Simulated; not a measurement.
```yaml
atoms:
  - { symbol: F, position_ang: [-0.3955, -2.1772, 0.7210] }
  - { symbol: Al, position_ang: [0.7389, -1.1948, 0.0315] }
  - { symbol: F, position_ang: [1.9985, -0.7015, 0.9791] }
  - { symbol: F, position_ang: [1.0266, -1.3787, -1.5843] }
  - { symbol: P, position_ang: [-0.5622, 0.9293, -0.0371] }
  - { symbol: H, position_ang: [-1.0220, 1.4570, 1.1831] }
  - { symbol: H, position_ang: [-1.7595, 0.9416, -0.7754] }
  - { symbol: H, position_ang: [0.0674, 2.0671, -0.5736] }
```

Geometry: PBE0-D4/def2-TZVP.

Level of theory: RKS PBE0-D4/def2-TZVPP.

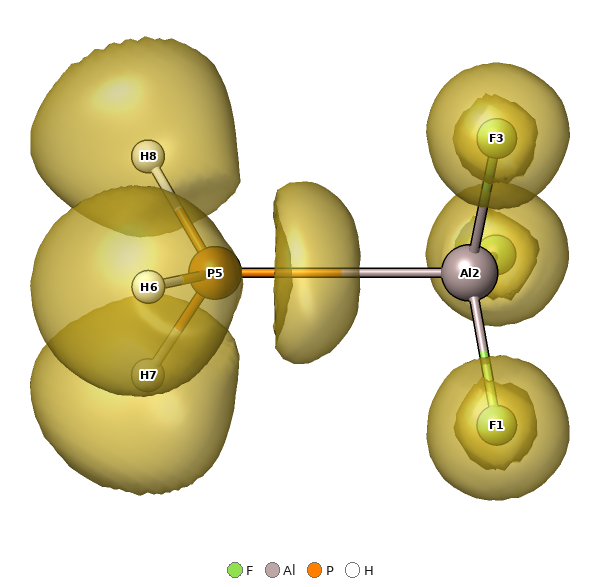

AlF₃H₃P (SMILES [F][Al-]([F])([F])[PH3+]). Isosurface of the electron localisation function at 0.8 (yellow), seen across its widest extent. Core shells and regions of very low density are left out.

Where are the electrons localised?

Answer. At this value the surface marks out one region between bonded Al–P atoms (shared pairs), three regions around hydrogen nuclei and three regions wrapped around F (the valence shell of each).

Values along some short contacts:
Al–F (1.65 Å): the ELF peaks at about 0.85 in the valence shell of F, 0.6 Å from its nucleus, and is about 0.40 at the midpoint. Al–P (2.49 Å): the ELF peaks at about 1 between the atoms; a shared electron pair.

Cost: the PBE0-D4/def2-TZVPP single point behind this (8 atoms in its input) took 2 s (wall time) on 4 threads of Arm Neoverse V2. Command: `dft run in.yaml --threads 4 --pin off --events-out ev --progress --plain --max-ram 10444MiB`. The host was shared, so the time is rough. The program was a development build.
